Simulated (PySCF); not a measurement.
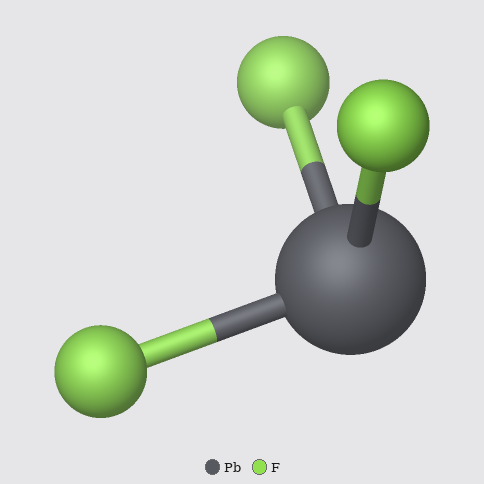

A ball-and-stick model of a molecule. Every bond is drawn as one stick, whatever its order.

The species has charge −1 and is a spin singlet.

Describe the molecule.

The species is PbF3(-). The point group is C3v. Coordination: 1 Pb trigonal pyramidal.

The parts below concern this one geometry. Atoms keep their numbers from picture to picture. The computed structure is the end point of a PBE0/def2-SVPD with core potentials optimisation.

**Charges**

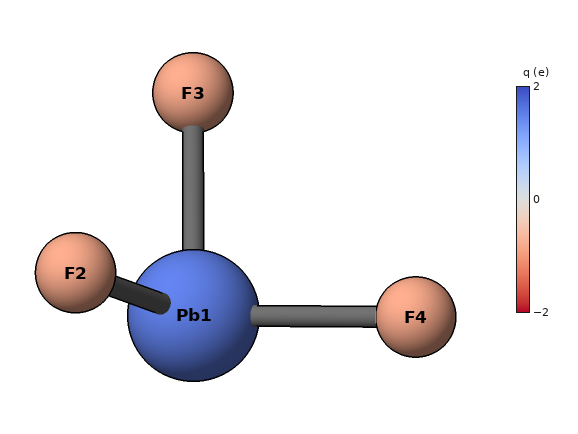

Atoms are coloured by their atomic polar tensor charges. Level of theory: RKS-based PBE0, Pb def2-SVPD with ECP60, F def2-SVPD; scalar-relativistic core potentials; density fitting (PySCF 2.14.0).

List the atomic polar tensor charges.

| atom | value (e) |
| --- | --- |
| Pb1 | 1.51 |
| F2 | −0.84 |
| F3 | −0.84 |
| F4 | −0.84 |

**Vibrations**

Harmonic vibrations computed with RKS-based PBE0, Pb def2-SVPD with ECP60, F def2-SVPD; scalar-relativistic core potentials; density fitting (PySCF 2.14.0) at a stationary point of the same level.

**List the wavenumbers.**

6 modes: 131, 131, 145, 423, 423, 453 cm⁻¹.

**Thermal motion**

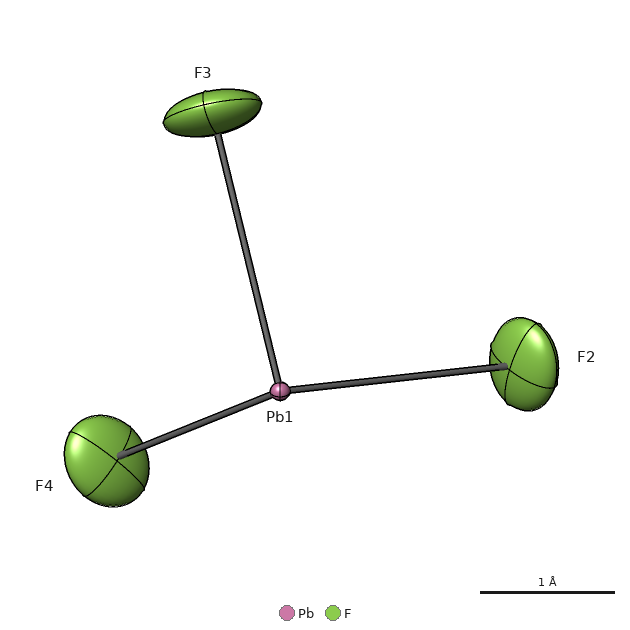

Displacement ellipsoids at the 50 % level, enlarged 2 times, from the internal vibrations of the free molecule (harmonic, no overall translation or rotation; no half-axis is drawn under 0.075 Å). Vibrations computed with RKS-based PBE0, Pb def2-SVPD with ECP60, F def2-SVPD; scalar-relativistic core potentials; density fitting (PySCF 2.14.0). Temperature: 400 K.

Give the displacement parameters, one line for each set of equivalent atoms.

| atom | U_eq (Å²) | rms amplitudes (Å) |
| --- | --- | --- |
| Pb1 | 0.00020 | 0.012, 0.012, 0.018 |
| F2, F3, F4 | 0.0095 | 0.052, 0.104, 0.122 |
